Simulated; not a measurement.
# (GaN)3(MgO)1 [0001] superlattice, started as wurtzite: from the cell to its phonons, part 2 of 2

Task: relax (GaN)3(MgO)1 [0001] superlattice, started as wurtzite, then find its harmonic phonons.

DFT PBE, scalar-relativistic, plane waves, PAW.

So far. Step 4 (Relaxing to small forces for the phonons): The largest force component left is 0.36 meV/Å and the pressure is 0.000 GPa, within the tolerances set. The cell now holds 12.30 Å³/atom. The relaxed cell has a = 3.294, c = 10.469 Å (conventional setting).

The structure was built from a prototype and need not be the compound's stable phase.

## Step 5: Zone-centre response

The zone centre is the only wavevector solved here; it holds the modes that light can see, as far as symmetry allows. No field response is asked, since the mesh shows no gap.

Input file input.yaml:

```yaml
crystal:
  lattice:
    - [3.294462278, 0.0, 0.0]
    - [-1.647231139, 2.8530880245, 0.0]
    - [0.0, 0.0, 10.4689849451]
  atoms:
    - { symbol: Ga, position: [0.3333333333, 0.6666666667, 0.0029298443] }
    - { symbol: Ga, position: [0.6666666667, 0.3333333333, 0.2541700303] }
    - { symbol: Ga, position: [0.3333333333, 0.6666666667, 0.505736002] }
    - { symbol: Mg, position: [0.6666666667, 0.3333333333, 0.7340927115] }
    - { symbol: "N", position: [0.3333333333, 0.6666666667, 0.185239088] }
    - { symbol: "N", position: [0.6666666667, 0.3333333333, 0.4361762811] }
    - { symbol: "N", position: [0.3333333333, 0.6666666667, 0.686243058] }
    - { symbol: O, position: [0.6666666667, 0.3333333333, 0.9454129851] }
kpoints:
  mp_grid: { grid: [12, 12, 4] }
hamiltonian:
  xc: pbe
scf:
  occupations: { method: methfessel_paxton, width: 0.15 }
output:
  eigenvalues: true
phonons:
  method: dfpt
```

The run is started by

```
> dft run input.yaml --threads 8 --pin off --max-ram 14336MiB --backend cpu --events-out ev --progress --plain --runs-dir out
```

Numbers of over 12 decimals in the logs are rounded to 6 here.

The program printed:

```text
[...]
Crystal: 8 atoms, lattice volume = 98.402 Å³
Basis set: ecut = 420 eV, 1967 PW (Γ), exchange–correlation on 48×48×144 points (8 copies of the dense FFT grid, shifted against one another)
Bands: 43, of which v1, the nominal top of the filled ones, is band 35 counted from 1 (34 counted from 0)
Symmetry: 6 space group operations
k-points: 164 of 576 (irreducible under 2 space group operations, time reversal used)
[...]
SCF iter   1: F=—  HF=-14995.232973 eV  |F-HF|=—  |Δ(HF+E_count)|=         —  Δρ=8.16e-3  dr2=3.01e-1  ethr=1.77e-3  ⟨swp⟩=5.9  Hψ=29481  notcnv=0  defer=26
[...]
SCF iter  14: F=-14995.194631 eV  HF=-14995.194631 eV  |F-HF|=3.64e-12  |Δ(HF+E_count)|=  1.27e-11  S|Δr|=    0.00e0  Δρ=4.73e-8  dr2=2.25e-12  ethr=1.00e-12  ⟨swp⟩=10.1  Hψ=34366  notcnv=0
SCF 1 converged in 14 iterations: F = -14995.194631 eV  dr2 = 2.25e-12
[...]
DFPT response loops at Γ: preconditioner auto → Kerker (q_TF=auto, 2.578 Å⁻¹) (partly filled bands, converged f_vac=0.015); β = 1.00, the filter's whole step (`scf.mixing.beta` (0.50) is not read by the response loops under this deck's `scf.mixing.preconditioner`; to damp them name `kerker` or `kerker_dos`, under which they read `scf.mixing.beta`, and type it under 1.00, their step now; both keys bind the ground state too); Broyden in place of MSR1
SCF converged after 14 iterations
[...]
Free energy (F): -14995.194631 eV
[...]
Internal energy: -14995.192833 eV  (E = F + TS)
E sigma→0 (E₀):  -14995.194182 eV
Entropy (-TS):   -0.001798 eV (-0.225 meV/atom)
Fermi energy:    9.147513 eV
[...]
--- Band table (eV; the first three rows and the last of 164) ---
  k-point 0: bands = [... 31 lower, 7.8093, 7.8996, 7.8996, 9.2328, 9.2328, 10.7515, 11.7819, 14.1841, ... 4 higher]
  k-point 1: bands = [... 31 lower, 7.8993, 7.8993, 8.4913, 9.2331, 9.2331, 10.6193, 11.7404, 14.3031, ... 4 higher]
  k-point 2: bands = [... 31 lower, 7.8991, 7.8991, 8.8733, 9.2335, 9.2335, 10.4491, 11.7067, 14.4278, ... 4 higher]
  k-point 163: bands = [... 31 lower, 5.7332, 7.1138, 7.4109, 8.0951, 11.6963, 12.6586, 13.8436, 14.2854, ... 4 higher]
--- Phonons (Γ-DFPT): 16 representative perturbations + reference, on 164 of 576 k-points (Σ response iterations 60) ---
  k mesh reduced under 2 symmetry operations, with k and −k counted as one. Each operation leaves every solved perturbation unchanged. A smaller set is not used because it would not reduce the number of displacements times k-points to solve
  ASR residual: 2.871e-3 → 0.000e0 eV/Å²; symmetrization residual: 1.572e-5 eV/Å²
  ASR residual per site (eV/Å²): 2.16e-5 1.25e-5 8.12e-6 2.87e-3 3.82e-5 7.52e-5 7.25e-5 1.85e-3
  Γ frequencies (cm⁻¹): 0.00 0.00 0.00 91.07 91.07 108.20 108.20 136.21 136.21 178.27 254.10 309.04 388.42 388.42 397.76 423.54 423.54 431.98 431.98 603.18 632.34 632.34 666.93 698.68
  non-analytic LO–TO correction: not included (Born effective charges unavailable; polar crystals: no LO–TO splitting at Γ)
```

The job ended after 3.1 min (8 threads of Arm Neoverse V2, shared host; peak memory 2.5 GiB).

This step gave:

```yaml
sum_rule_residual_before_enforcement: 0.002871 eV/Å²
point_group: 3m
highest_optical_mode_at_the_zone_centre_no_lo_to_term: 698.7 cm⁻¹
lowest_optical_zone_centre_mode: 91.07 cm⁻¹
```

Patterns of degenerate modes are one choice out of their space. The modes at Γ (shares of kinetic energy by element, %):

```csv
mode,frequency (cm⁻¹),symmetry,Ga %,Mg %,N %,O %
1,0.0,acoustic,72,8,14,5
2,0.0,acoustic,72,8,14,5
3,0.0,acoustic,72,8,14,5
4,91.1,E,81,4,9,7
5,91.1,E,81,4,9,7
6,108.2,E,70,14,14,3
7,108.2,E,70,14,14,3
8,136.2,E,37,38,25,1
9,136.2,E,37,38,25,1
10,178.3,A1,80,5,12,4
11,254.1,A1,44,47,5,4
12,309.0,A1,55,38,2,5
13,388.4,E,16,0,2,82
14,388.4,E,16,0,2,82
15,397.8,A1,21,0,5,74
16,423.5,E,14,0,86,0
17,423.5,E,14,0,86,0
18,432.0,E,11,0,87,2
19,432.0,E,11,0,87,2
20,603.2,A1,12,0,81,7
21,632.3,E,0,36,64,0
22,632.3,E,0,36,64,0
23,666.9,A1,10,1,88,0
24,698.7,A1,7,0,93,0
```

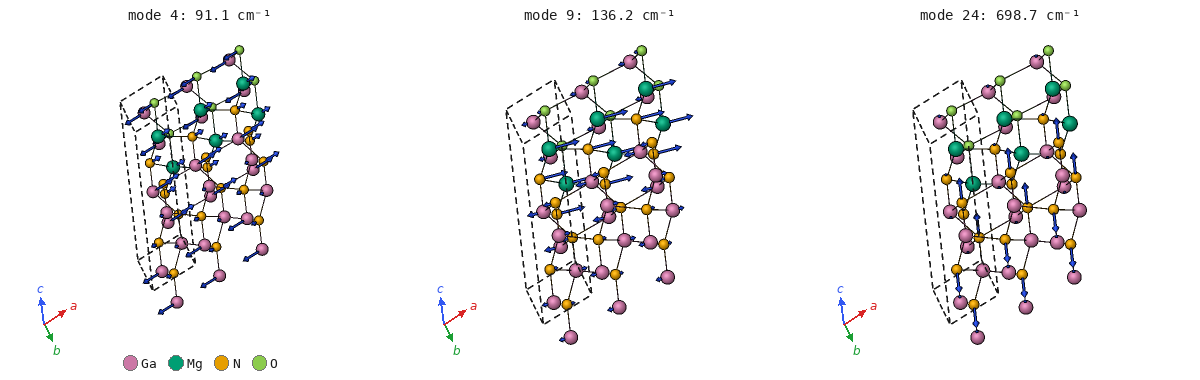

Displacement patterns of modes 4, 9 and 24 at Γ; arrows are exaggerated. 3×2×1 cells are drawn. Some periodic images of atoms are drawn too.

Before it was imposed, the acoustic sum rule was missed by 0.0029 eV/Å². Small misses are needed for a sound result but don't prove that mesh and cutoff are converged. The lowest optical mode is real, 91.1 cm⁻¹.

## Step 6: Another isotope, element Ga, natural mass 69.723 amu

An isotope changes the mass and not the force constants, so no new electronic calculation is needed; the shifts show which modes move this element.

The same force constants with the mass of Ga changed from 69.723 to 70.925 u (phonopy, no LO-TO term). Both lists are sorted by frequency; levels can cross, so a row need not hold one and the same mode. Modes under 3 cm⁻¹ are left out. Isotope shifts, by row:

```csv
q,rank,natural mass (cm⁻¹),changed mass (cm⁻¹)
0 0 0,4,91.07,90.44
0 0 0,5,91.07,90.44
0 0 0,6,108.2,107.5
0 0 0,7,108.2,107.5
0 0 0,8,136.2,135.8
0 0 0,9,136.2,135.8
0 0 0,10,178.3,177.1
0 0 0,11,254.1,253.1
0 0 0,12,309,307.6
0 0 0,13,388.4,387.9
0 0 0,14,388.4,387.9
0 0 0,15,397.8,397.1
0 0 0,16,423.5,423
0 0 0,17,423.5,423
0 0 0,18,432,431.6
0 0 0,19,432,431.6
0 0 0,20,603.2,602.6
0 0 0,21,632.3,632.3
0 0 0,22,632.3,632.3
0 0 0,23,666.9,666.3
0 0 0,24,698.7,698.3
```

A mode of this element alone would shift by -0.85 %. The highest zone-centre frequency without the field goes from 698.7 to 698.3 cm⁻¹ (-0.1 %). The product of the frequency ratios over all optical modes at Γ is 0.943; the product rule, (m/m′)^(3k/2) (M′/M)^(3/2) with k = 3 such atoms and M the mass of the cell, gives 0.943.

## Step 7: Isotope substitution, element Mg, natural mass 24.305 amu

The same for Mg, from 24.30 to 25.98 u.

The same force constants with the mass of Mg changed from 24.305 to 25.983 u (phonopy, no LO-TO term). Both lists are sorted by frequency; levels can cross, so a row need not hold one and the same mode. Modes under 3 cm⁻¹ are left out. Isotope shifts, by row:

```csv
q,rank,natural mass (cm⁻¹),changed mass (cm⁻¹)
0 0 0,4,91.07,90.95
0 0 0,5,91.07,90.95
0 0 0,6,108.2,107.7
0 0 0,7,108.2,107.7
0 0 0,8,136.2,134.5
0 0 0,9,136.2,134.5
0 0 0,10,178.3,178
0 0 0,11,254.1,249.9
0 0 0,12,309,305.5
0 0 0,13,388.4,388.4
0 0 0,14,388.4,388.4
0 0 0,15,397.8,397.7
0 0 0,16,423.5,423.5
0 0 0,17,423.5,423.5
0 0 0,18,432,432
0 0 0,19,432,432
0 0 0,20,603.2,603.1
0 0 0,21,632.3,624.9
0 0 0,22,632.3,624.9
0 0 0,23,666.9,666.7
0 0 0,24,698.7,698.7
```

A mode of this element alone would shift by -3.28 %. The highest zone-centre frequency without the field goes from 698.7 to 698.7 cm⁻¹ (+0.0 %). The product of the frequency ratios over all optical modes at Γ is 0.913; the product rule, (m/m′)^(3k/2) (M′/M)^(3/2) with k = 1 such atoms and M the mass of the cell, gives 0.913.

## Step 8: Another isotope, element N, natural mass 14.007 amu

The same for N, from 14.01 to 15.00 u.

The same force constants with the mass of N changed from 14.007 to 15.000 u (phonopy, no LO-TO term). Both lists are sorted by frequency; levels can cross, so a row need not hold one and the same mode. Modes under 3 cm⁻¹ are left out. Isotope shifts, by row:

```csv
q,rank,natural mass (cm⁻¹),changed mass (cm⁻¹)
0 0 0,4,91.07,90.8
0 0 0,5,91.07,90.8
0 0 0,6,108.2,107.7
0 0 0,7,108.2,107.7
0 0 0,8,136.2,135.1
0 0 0,9,136.2,135.1
0 0 0,10,178.3,177.5
0 0 0,11,254.1,253.7
0 0 0,12,309,308.8
0 0 0,13,388.4,388.1
0 0 0,14,388.4,388.1
0 0 0,15,397.8,397.1
0 0 0,16,423.5,411.3
0 0 0,17,423.5,411.3
0 0 0,18,432,419.5
0 0 0,19,432,419.5
0 0 0,20,603.2,586.8
0 0 0,21,632.3,618.9
0 0 0,22,632.3,618.9
0 0 0,23,666.9,647.1
0 0 0,24,698.7,677
```

A mode of this element alone would shift by -3.37 %. The highest zone-centre frequency without the field goes from 698.7 to 677.0 cm⁻¹ (-3.1 %). The product of the frequency ratios over all optical modes at Γ is 0.746; the product rule, (m/m′)^(3k/2) (M′/M)^(3/2) with k = 3 such atoms and M the mass of the cell, gives 0.746.

## Step 9: Isotope substitution, element O, natural mass 15.999 amu

The same for O, from 16.00 to 18.00 u.

A mode of this element alone would shift by -5.72 %. The highest zone-centre frequency without the field goes from 698.7 to 698.6 cm⁻¹ (-0.0 %). The product of the frequency ratios over all optical modes at Γ is 0.847; the product rule, (m/m′)^(3k/2) (M′/M)^(3/2) with k = 1 such atoms and M the mass of the cell, gives 0.847.

## Step 10: Outcome

```yaml
space_group_after_relaxation_within_0p01_a: P3m1
volume_per_atom: 12.3 Å³
electronic_character: no gap on this mesh
highest_optical_mode_at_the_zone_centre_no_lo_to_term: 699 cm⁻¹
lowest_optical_zone_centre_mode: 91.1 cm⁻¹
imaginary_modes_at_gamma_the_only_wavevector_solved: none
```

The structure is stable against zone-centre distortions, since no mode there is imaginary; other wavevectors were not solved, so zone-boundary instabilities are untested. The optical modes at Γ span 91 to 699 cm⁻¹. No dispersion was computed. The highest mode in this list at Γ, 698.7 cm⁻¹, is mostly motion of N (93 % of the kinetic energy). With no gap, or one that is small against the smearing, the frequencies hang on the k mesh and the smearing, most of all near Kohn anomalies. A semilocal functional can close a gap that the real compound would have, so the metallic treatment may be an artefact of the level. The starting cell was built on a prototype and not taken from a measurement, so the phase need not exist. These are harmonic frequencies at zero temperature: anharmonic shifts, linewidths and thermal expansion are left out.

[Logs are printed without paths, hosts, clocks, repeated set-up lines and the standing remarks that a program may print on its own settings, such as how far it seeks lower states.]

[Hosts, paths, dates, database ids (printed as entryN), source tags and the programs' standing remarks are cut or masked in the printed files.]
